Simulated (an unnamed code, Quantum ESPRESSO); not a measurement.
# SrTl (Pm-3m): electron-phonon coupling, part 2 of 3

Aim: phonons of metallic SrTl (Pm-3m) and how strongly they couple to the electrons.

Quantum ESPRESSO 7.5; DFT LDA, scalar-relativistic, plane waves, PseudoDojo norm-conserving pseudopotentials.

So far. Step 2 (A probe with smearing): No gap opens on this mesh, so smearing is kept; the start stands at -1.8 GPa. Step 4 (Ground state): The cell stands at -0.008 GPa, close enough for phonons. The relaxed cell has a = 3.951 Å (conventional setting).

The database entry behind the starting cell is an old determination (1933), so it need not match the best structure at ambient conditions.

### Step 7. Linear response on the mesh

Linear response treats each wavevector in the unit cell, with no supercell; the 2×2×2 mesh fixes the range of the force constants to be had. The change of the potential is kept for the electron-phonon matrix elements.

Contents of ph.in:

```
phonons
&INPUTPH
  prefix          = 'x'
  outdir          = './tmp'
  fildyn          = 'x.dyn'
  tr2_ph          = 1.0d-18
  alpha_mix(1)    = 0.4
  nmix_ph         = 8
  ldisp           = .true.
  nq1             = 2
  nq2             = 2
  nq3             = 2
  electron_phonon = 'interpolated'
  fildvscf        = 'dvscf'
  el_ph_sigma     = 0.005
  el_ph_nsigma    = 10
/
```

Started as:

```bash
$ OMP_NUM_THREADS=1 mpirun -n 4 ph.x -nk 4 -in ph.in > ph.out
```

Numbers of over 12 decimals in the logs are rounded to 6 here.

Log:

```text
[banners, grids, parts of the stress and lines that vanish by symmetry left out]
[banner, memory and clock lines left out]
Program PHONON v.7.5

     ./tmp/x.save/

     IMPORTANT: XC functional enforced from input :
     Exchange-correlation= PW
                           (   1   4   0   0   0   0   0)
     Any further DFT definition will be discarded
     Please, verify this is what you really want

     G-vector sticks info

     Reading collected, re-writing distributed wavefunctions in ./tmp/

     Dynamical matrices for ( 2, 2, 2)  uniform grid of q-points
     (   4 q-points):
       N         xq(1)         xq(2)         xq(3)
       1   0.000000000   0.000000000   0.000000000
       2   0.000000000   0.000000000  -0.500000000
       3   0.000000000  -0.500000000  -0.500000000
       4  -0.500000000  -0.500000000  -0.500000000

     Number and degeneracy of irreps per q-point
       N         xq(1)         xq(2)         xq(3)   N irreps
       1   0.000000000   0.000000000   0.000000000       2
        3   3
       2   0.000000000   0.000000000  -0.500000000       4
[...]
3   0.000000000  -0.500000000  -0.500000000       4
[...]
4  -0.500000000  -0.500000000  -0.500000000       2
        3   3

     Saving dvscf to file. Distribute only q points, not irreducible representations.

     Calculation of q =    0.0000000   0.0000000   0.0000000

     phonons

     bravais-lattice index     =            0
     lattice parameter (alat)  =       7.4666  a.u.
     unit-cell volume          =     416.2573 (a.u.)^3
     number of atoms/cell      =            2
     number of atomic types    =            2
     kinetic-energy cut-off    =      68.0000  Ry
     charge density cut-off    =     272.0000  Ry
     convergence threshold     =      1.0E-18
     beta                      =       0.4000
     number of iterations used =            8
     Exchange-correlation= PW
                           (   1   4   0   0   0   0   0)

     celldm(1)=    7.46656  celldm(2)=    0.00000  celldm(3)=    0.00000
     celldm(4)=    0.00000  celldm(5)=    0.00000  celldm(6)=    0.00000

     crystal axes: (cart. coord. in units of alat)
               a(1) = (  1.0000  0.0000  0.0000 )
               a(2) = (  0.0000  1.0000  0.0000 )
               a(3) = (  0.0000  0.0000  1.0000 )

     reciprocal axes: (cart. coord. in units 2 pi/alat)
               b(1) = (  1.0000  0.0000  0.0000 )
               b(2) = (  0.0000  1.0000  0.0000 )
               b(3) = (  0.0000  0.0000  1.0000 )

     Atoms inside the unit cell:

     Cartesian axes

     site n.  atom      mass           positions (alat units)
        1  Sr     87.6200   tau(    1) = (    0.00000    0.00000    0.00000  )
        2  Tl    204.3800   tau(    2) = (    0.50000    0.50000    0.50000  )

     Computing dynamical matrix for
                    q = (   0.0000000   0.0000000   0.0000000 )

     49 Sym.Ops. (with q -> -q+G )

     G cutoff =  384.1054  (  31463 G-vectors)     FFT grid: ( 40, 40, 40)

     number of k points=    35  Gaussian smearing, width (Ry)=  0.0200

     PseudoPot. # 1 for Sr read from file:
     ./pseudo/Sr.upf
     Pseudo is Norm-conserving + core correction, Zval = 10.0

     PseudoPot. # 2 for Tl read from file:
     ./pseudo/Tl.upf
     Pseudo is Norm-conserving + core correction, Zval = 13.0

     Mode symmetry, O_h (m-3m)  point group:

     Atomic displacements:
     There are    2 irreducible representations

     Representation     1      3 modes -  To be done

     Representation     2      3 modes -  To be done

     Alpha used in Ewald sum =   2.6000

     Representation #   1 modes #   1   2   3

     Self-consistent Calculation
      iter #   1   av.it.:   7.6
      thresh= 1.000E-02 alpha_mix =  0.400 |ddv_scf|^2 =  2.573E-06
      iter #   2   av.it.:  12.1
      thresh= 1.604E-04 alpha_mix =  0.400 |ddv_scf|^2 =  1.329E-08
      iter #   3   av.it.:  12.5
      thresh= 1.153E-05 alpha_mix =  0.400 |ddv_scf|^2 =  1.780E-09
      iter #   4   av.it.:  12.5
      thresh= 4.219E-06 alpha_mix =  0.400 |ddv_scf|^2 =  5.839E-11
[...]
End of self-consistent calculation

     Convergence has been achieved

     Representation #   2 modes #   4   5   6

     Self-consistent Calculation
[...]
End of self-consistent calculation

     Convergence has been achieved

     Number of q in the star =    1
     List of q in the star:
[...]
Diagonalizing the dynamical matrix

     q = (    0.000000000   0.000000000   0.000000000 )

 **************************************************************************
     freq (    1) =       0.024965 [THz] =       0.832746 [cm-1]
     freq (    2) =       0.024965 [THz] =       0.832746 [cm-1]
     freq (    3) =       0.024965 [THz] =       0.832746 [cm-1]
     freq (    4) =       2.944490 [THz] =      98.217616 [cm-1]
     freq (    5) =       2.944490 [THz] =      98.217616 [cm-1]
     freq (    6) =       2.944490 [THz] =      98.217616 [cm-1]
 **************************************************************************

     Mode symmetry, O_h (m-3m)  point group:

     freq (   1-   3) =          0.8  [cm-1]   --> T_1u G_15  G_4- I
     freq (   4-   6) =         98.2  [cm-1]   --> T_1u G_15  G_4- I
     Electron-phonon interaction  ...

     [... narrower broadenings left out ...]
     Gaussian Broadening:   0.020 Ry, ngauss=   0
     DOS =  8.009121 states/spin/Ry/Unit Cell at Ef=  9.682523 eV
     lambda(    1)=  0.0000   gamma=    0.03 GHz
     lambda(    2)=  0.0000   gamma=    0.03 GHz
     lambda(    3)=  0.0000   gamma=    0.03 GHz
     lambda(    4)=  0.0086   gamma=    0.57 GHz
     lambda(    5)=  0.0080   gamma=    0.53 GHz
     lambda(    6)=  0.0082   gamma=    0.54 GHz
     [... wider broadenings left out ...]

     Number of q in the star =    1
     List of q in the star:
[...]
Calculation of q =    0.0000000   0.0000000  -0.5000000
     [... set-up and bands at k+q left out ...]

     Mode symmetry, D_4h(4/mmm) point group:

     Atomic displacements:
     There are    4 irreducible representations

     Representation     1      1 modes -  To be done

     Representation     2      2 modes -  To be done

[...]
Message from routine init_vloc:
     Interpolation table for Vloc re-allocated

     Alpha used in Ewald sum =   2.6000

     Representation #   1 mode #   1

     Self-consistent Calculation

[...]
[... iterations left out ...]
[...]
End of self-consistent calculation

     Convergence has been achieved

     Representation #   2 modes #   2   3

     Self-consistent Calculation

[...]
[... iterations left out ...]
[...]
End of self-consistent calculation

     Convergence has been achieved

     Representation #   3 mode #   4

[...]
[... iterations left out ...]
[...]
Convergence has been achieved

     Representation #   4 modes #   5   6

[...]
[... iterations left out ...]
[...]
Convergence has been achieved

     Number of q in the star =    3
     List of q in the star:
[...]
Diagonalizing the dynamical matrix

     q = (    0.000000000   0.000000000  -0.500000000 )

 **************************************************************************
     freq (    1) =       1.290709 [THz] =      43.053417 [cm-1]
     freq (    2) =       1.672342 [THz] =      55.783317 [cm-1]
     freq (    3) =       1.672342 [THz] =      55.783317 [cm-1]
     freq (    4) =       2.578080 [THz] =      85.995488 [cm-1]
     freq (    5) =       2.578080 [THz] =      85.995488 [cm-1]
     freq (    6) =       3.452815 [THz] =     115.173522 [cm-1]
 **************************************************************************

     Mode symmetry, D_4h(4/mmm) point group:

     freq (   1-   1) =         43.1  [cm-1]   --> A_1g X_1  M_1
     freq (   2-   3) =         55.8  [cm-1]   --> E_g  X_5  M_5
     freq (   4-   5) =         86.0  [cm-1]   --> E_u  X_5' M_5'
     freq (   6-   6) =        115.2  [cm-1]   --> A_2u X_4' M_4'
     Electron-phonon interaction  ...

     [... narrower broadenings left out ...]
     Gaussian Broadening:   0.020 Ry, ngauss=   0
     DOS =  8.009121 states/spin/Ry/Unit Cell at Ef=  9.682523 eV
     lambda(    1)=  0.6333   gamma=    8.07 GHz
     lambda(    2)=  0.0348   gamma=    0.75 GHz
     lambda(    3)=  0.0345   gamma=    0.74 GHz
     lambda(    4)=  0.0072   gamma=    0.37 GHz
     lambda(    5)=  0.0073   gamma=    0.37 GHz
     lambda(    6)=  0.1237   gamma=   11.28 GHz
     [... wider broadenings left out ...]

     Number of q in the star =    3
     List of q in the star:
[...]
Calculation of q =    0.0000000  -0.5000000  -0.5000000
     [... set-up and bands at k+q left out ...]

     Mode symmetry, D_4h(4/mmm) point group:

     Atomic displacements:
     There are    4 irreducible representations

[...]
Alpha used in Ewald sum =   2.6000

     Representation #   1 mode #   1

[...]
Convergence has been achieved

     Representation #   2 mode #   2

[...]
Convergence has been achieved

     Representation #   3 modes #   3   4

[...]
Convergence has been achieved

     Representation #   4 modes #   5   6

[...]
Convergence has been achieved

     Number of q in the star =    3
     List of q in the star:
[...]
Diagonalizing the dynamical matrix

     q = (    0.000000000  -0.500000000  -0.500000000 )

 **************************************************************************
     freq (    1) =       0.219155 [THz] =       7.310217 [cm-1]
     freq (    2) =       0.219155 [THz] =       7.310217 [cm-1]
     freq (    3) =       1.710099 [THz] =      57.042759 [cm-1]
     freq (    4) =       2.116530 [THz] =      70.599841 [cm-1]
     freq (    5) =       3.698550 [THz] =     123.370353 [cm-1]
     freq (    6) =       3.698550 [THz] =     123.370353 [cm-1]
 **************************************************************************

     Mode symmetry, D_4h(4/mmm) point group:

     freq (   1-   2) =          7.3  [cm-1]   --> E_u  X_5' M_5'
     freq (   3-   3) =         57.0  [cm-1]   --> B_1u X_2' M_2'
     freq (   4-   4) =         70.6  [cm-1]   --> A_2u X_4' M_4'
     freq (   5-   6) =        123.4  [cm-1]   --> E_u  X_5' M_5'
     Electron-phonon interaction  ...

     [... narrower broadenings left out ...]
     Gaussian Broadening:   0.020 Ry, ngauss=   0
     DOS =  8.009121 states/spin/Ry/Unit Cell at Ef=  9.682523 eV
     lambda(    1)=  0.0000   gamma=    3.21 GHz
     lambda(    2)=  0.0000   gamma=    3.30 GHz
     lambda(    3)=  0.0356   gamma=    0.80 GHz
     lambda(    4)=  0.0100   gamma=    0.34 GHz
     lambda(    5)=  0.0407   gamma=    4.25 GHz
     lambda(    6)=  0.0416   gamma=    4.35 GHz
     [... wider broadenings left out ...]

     Number of q in the star =    3
     List of q in the star:
[...]
Calculation of q =   -0.5000000  -0.5000000  -0.5000000
     [... set-up and bands at k+q left out ...]

     Mode symmetry, O_h (m-3m)  point group:

     Atomic displacements:
     There are    2 irreducible representations

     Representation     1      3 modes -  To be done

     Representation     2      3 modes -  To be done

     Alpha used in Ewald sum =   2.6000

     Representation #   1 modes #   1   2   3

     Self-consistent Calculation

[...]
[... iterations left out ...]
[...]
End of self-consistent calculation

     Convergence has been achieved

     Representation #   2 modes #   4   5   6

     Self-consistent Calculation

      iter #   1   av.it.:   6.5
      thresh= 1.000E-02 alpha_mix =  0.400 |ddv_scf|^2 =  1.848E-06

      [... iterations left out ...]
      iter #   9   av.it.:  11.7
      thresh= 1.184E-10 alpha_mix =  0.400 |ddv_scf|^2 =  3.857E-19

     End of self-consistent calculation

     Convergence has been achieved

     Number of q in the star =    1
     List of q in the star:
          1  -0.500000000  -0.500000000  -0.500000000

     Diagonalizing the dynamical matrix

     q = (   -0.500000000  -0.500000000  -0.500000000 )

 **************************************************************************
     freq (    1) =       1.166614 [THz] =      38.914045 [cm-1]
     freq (    2) =       1.166614 [THz] =      38.914045 [cm-1]
     freq (    3) =       1.166614 [THz] =      38.914045 [cm-1]
     freq (    4) =       3.365752 [THz] =     112.269389 [cm-1]
     freq (    5) =       3.365752 [THz] =     112.269389 [cm-1]
     freq (    6) =       3.365752 [THz] =     112.269389 [cm-1]
 **************************************************************************

     Mode symmetry, O_h (m-3m)  point group:

     freq (   1-   3) =         38.9  [cm-1]   --> T_2g G_25' G_5+
     freq (   4-   6) =        112.3  [cm-1]   --> T_1u G_15  G_4-
     Electron-phonon interaction  ...

     [... narrower broadenings left out ...]
     Gaussian Broadening:   0.020 Ry, ngauss=   0
     DOS =  8.009121 states/spin/Ry/Unit Cell at Ef=  9.682523 eV
     lambda(    1)=  1.1148   gamma=   11.60 GHz
     lambda(    2)=  1.1816   gamma=   12.30 GHz
     lambda(    3)=  1.1428   gamma=   11.90 GHz
     lambda(    4)=  0.0412   gamma=    3.57 GHz
     lambda(    5)=  0.0429   gamma=    3.72 GHz
     lambda(    6)=  0.0391   gamma=    3.39 GHz
     [... wider broadenings left out ...]

     Number of q in the star =    1
     List of q in the star:
          1  -0.500000000  -0.500000000  -0.500000000


[key lines of the parts left out:]
the Fermi energy is     9.6658 ev
```

This step gave:

```yaml
largest_acoustic_frequency_at_the_zone_centre_before_the_sum_rule: 0.83 cm⁻¹
highest_optical_zone_centre_mode_no_lo_to_term: 98.22 cm⁻¹
lowest_optical_zone_centre_mode: 98.22 cm⁻¹
lowest_mode_on_the_q_mesh_acoustic_ones_at_the_zone_centre_apart: 7.31 cm⁻¹
```

Frequencies (cm⁻¹) at each irreducible wavevector; negative means imaginary. Frequencies by wavevector:

```tsv
q (fractions)	star	mode 1	mode 2	mode 3	mode 4	mode 5	mode 6
0 0 0	1	0.83	0.83	0.83	98.22	98.22	98.22
0 0 -0.5	3	43.05	55.78	55.78	86	86	115.2
0 -0.5 -0.5	3	7.31	7.31	57.04	70.6	123.4	123.4
-0.5 -0.5 -0.5	1	38.91	38.91	38.91	112.3	112.3	112.3
```

Couplings of single modes at a Gaussian broadening of 0.02 Ry, as ph.x prints them; it sets λ to zero for modes under 20 cm⁻¹. Mode couplings:

```tsv
q (fractions)	mode	frequency (cm⁻¹)	λ	linewidth γ (GHz)
0 0 -0.5	1	43.05	0.6333	8.07
0 0 -0.5	2	55.78	0.0348	0.75
0 0 -0.5	3	55.78	0.0345	0.74
0 0 -0.5	4	86	0.0072	0.37
0 0 -0.5	5	86	0.0073	0.37
0 0 -0.5	6	115.2	0.1237	11.28
0 -0.5 -0.5	1	7.31	0	3.21
0 -0.5 -0.5	2	7.31	0	3.3
0 -0.5 -0.5	3	57.04	0.0356	0.8
0 -0.5 -0.5	4	70.6	0.01	0.34
0 -0.5 -0.5	5	123.4	0.0407	4.25
0 -0.5 -0.5	6	123.4	0.0416	4.35
-0.5 -0.5 -0.5	1	38.91	1.115	11.6
-0.5 -0.5 -0.5	2	38.91	1.182	12.3
-0.5 -0.5 -0.5	3	38.91	1.143	11.9
-0.5 -0.5 -0.5	4	112.3	0.0412	3.57
-0.5 -0.5 -0.5	5	112.3	0.0429	3.72
-0.5 -0.5 -0.5	6	112.3	0.0391	3.39
```

Optical modes; normalised displacements of the dynamical-matrix file. Modes at Γ, with each element's share of the kinetic energy:

```tsv
mode	frequency (cm⁻¹)	symmetry	Sr %	Tl %
1	98.2	T1u	70	30
2	98.2	T1u	70	30
3	98.2	T1u	70	30
```

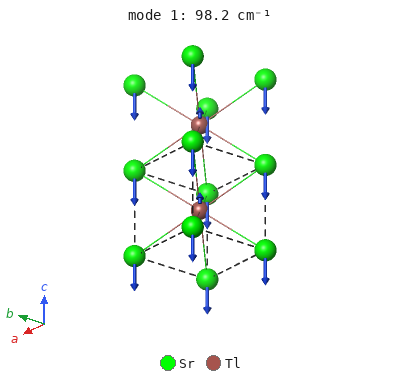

Displacement patterns of mode 1 at Γ; arrows are exaggerated. 1×1×2 cells are drawn. Some periodic images of atoms are drawn too.

The acoustic modes at Γ come out as far as 0.8 cm⁻¹ from zero, where they should vanish, a small numerical error.

### Step 8. Force constants in real space

The dynamical matrices of the mesh are Fourier-transformed to force constants in real space.

Contents of q2r.in:

```
&INPUT
  fildyn = 'x.dyn'
  zasr   = 'crystal'
  flfrc  = 'x.fc'
  la2F   = .true.
/
```

Started as:

```bash
$ q2r.x < q2r.in > q2r.out
```

Log:

```text
[banners, grids, parts of the stress and lines that vanish by symmetry left out]
[banner, memory and clock lines left out]
Program Q2R v.7.5

  reading grid info from file x.dyn0

  reading force constants from file x.dyn1
  Dielectric Tensor not found
  nqs=            1
 q=   0.00000000  0.00000000  0.00000000
  reading force constants from file x.dyn2
  nqs=            3
 q=   0.00000000  0.00000000 -0.50000000
[...]
reading force constants from file x.dyn3
  nqs=            3
[...]
q=  -0.50000000  0.00000000 -0.50000000
  reading force constants from file x.dyn4
  nqs=            1
 q=  -0.50000000 -0.50000000 -0.50000000

      q-space grid ok, #points =    8

      fft-check success (sum of imaginary terms < 10^-12)

   Preparing gamma for a2F

 Broadening =      0.005
      q-space grid ok, #points =    8

      fft-check success (sum of imaginary terms < 10^-12)

 Broadening =      0.010
[...]
Broadening =      0.045
      q-space grid ok, #points =    8

      fft-check success (sum of imaginary terms < 10^-12)

 Broadening =      0.050
      q-space grid ok, #points =    8

      fft-check success (sum of imaginary terms < 10^-12)
```

### Step 9. Interpolated phonon bands

From the force constants any wavevector is cheap; points of the mesh come back as solved, but for the sum rule and, in polar crystals, the LO-TO term at Γ; the rest is interpolation.

Contents of matdyn.in:

```
&INPUT
  asr              = 'crystal'
  flfrc            = 'x.fc'
  flfrq            = 'x.freq'
  flvec            = 'x.modes'
  q_in_band_form   = .true.
  q_in_cryst_coord = .true.
/
8
  0.0000000   0.0000000   0.0000000  12  ! GAMMA
  0.0000000   0.5000000   0.0000000  12  ! X
  0.5000000   0.5000000   0.0000000  12  ! M
  0.0000000   0.0000000   0.0000000  12  ! GAMMA
  0.5000000   0.5000000   0.5000000  12  ! R
  0.0000000   0.5000000   0.0000000   1  ! X
  0.5000000   0.5000000   0.5000000  12  ! R
  0.5000000   0.5000000   0.0000000   1  ! M
```

Started as:

```bash
$ matdyn.x -in matdyn.in > matdyn.out
```

Log:

```text
[banner, memory and clock lines left out]
Program MATDYN v.7.5

 mass for atomic type   1 not given; uses mass from file x.fc
 mass for atomic type   2 not given; uses mass from file x.fc
 Norm of the difference between old and new effective charges:    0.000000

 Norm of the difference between old and new force-constants:   2.19378e-05

     Message from routine matdyn:
     Z* not found in file x.fc, TO-LO splitting at q=0 will be absent!
     Message from routine matdyn:
     Z* not found in file x.fc, TO-LO splitting at q=0 will be absent!

Note: The following floating-point exceptions are signalling: IEEE_UNDERFLOW_FLAG
```

Read from the output:

```
lowest frequency on the path      : 0 cm⁻¹
mean frequency                    : 70 cm⁻¹
Debye temperature (second moment) : 146 K
logarithmic mean frequency        : 59 cm⁻¹
```

Matdyn.x, sum rule crystal. Phonon branches along the path, in cm⁻¹:

```tsv
point	branch 1	branch 2	branch 3	branch 4	branch 5	branch 6
Γ	0	0	0	98	98	98
X	43	56	56	86	86	115
M	7	7	57	71	123	123
Γ	0	0	0	98	98	98
R	39	39	39	112	112	112
X	43	56	56	86	86	115
jump to R	39	39	39	112	112	112
M	7	7	57	71	123	123
```

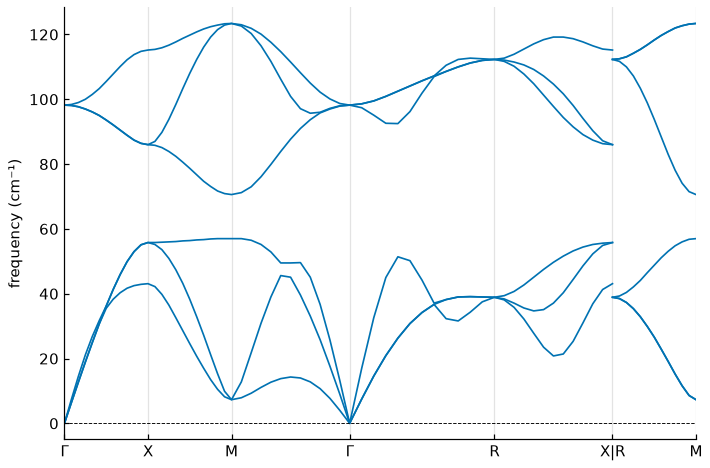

Phonon branches along the path.

Lowest modes at the softest wavevector of the mesh; phase exp(i q.(R + tau)). Modes at q = (0.500, 0.000, 0.500), with each element's share of the kinetic energy:

```tsv
mode	frequency (cm⁻¹)	Sr %	Tl %
1	7.3	13	87
2	7.3	13	87
3	57.0	0	100
4	70.6	100	0
5	123.4	87	13
6	123.4	87	13
```

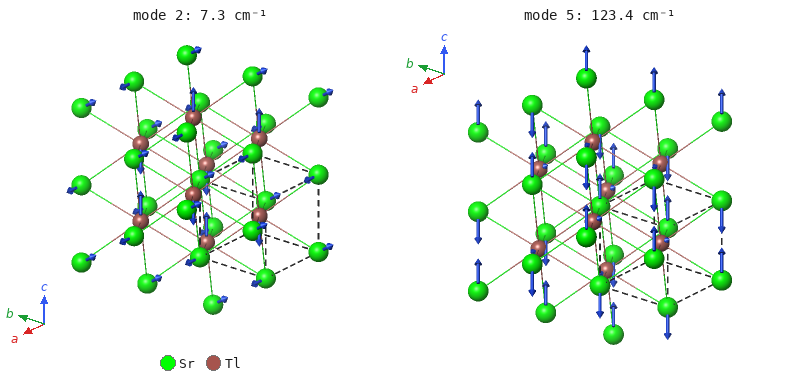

Displacement patterns of modes 2 and 5 at q = (0.500, 0.000, 0.500); arrows are exaggerated. 2×2×2 cells are drawn. Some periodic images of atoms are drawn too.

Force constants by pair (phonopy on the run's constants); pairs near half the supercell's span include their periodic images. Pair force constants, by row:

```tsv
atom	neighbour	distance (Å)	third of the trace (eV/Å²)	along the pair's line (eV/Å²)
Sr1	itself	0	3.18	–
Sr1	Tl	3.422	-0.272	-0.8955
Sr1	Sr	3.951	-0.2825	-1.043
Sr1	Sr	5.588	-0.0204	0.0446
Sr1	Sr	6.844	-0.0953	-0.0953
Tl2	itself	0	1.854	–
Tl2	Sr	3.422	-0.272	-0.8955
Tl2	Tl	3.951	0.1558	0.4711
Tl2	Tl	5.588	-0.0655	-0.0656
Tl2	Tl	6.844	0.0515	0.0515
```

Harmonic mean-square displacement, third of the trace. Mean-square displacements:

```tsv
T (K)	Sr1 U_eq (Å²)	Tl2 U_eq (Å²)
0	0.00244	0.00243
100	0.00763	0.01313
300	0.02169	0.03886
600	0.04315	0.07762
```

Mode patterns, pair constants, displacements and means over the zone were worked out by phonopy from the force constants of q2r.x.

All branches are real along the path.

(Part 2 of 3 ends here.)

[Host names and launcher messages were left out of these logs when they were recorded.]

[Logs are printed without paths, hosts, clocks, repeated set-up lines and the standing remarks that a program may print on its own settings, such as how far it seeks lower states.]

[Hosts, paths, dates, database ids (printed as entryN), source tags and the programs' standing remarks are cut or masked in the printed files.]
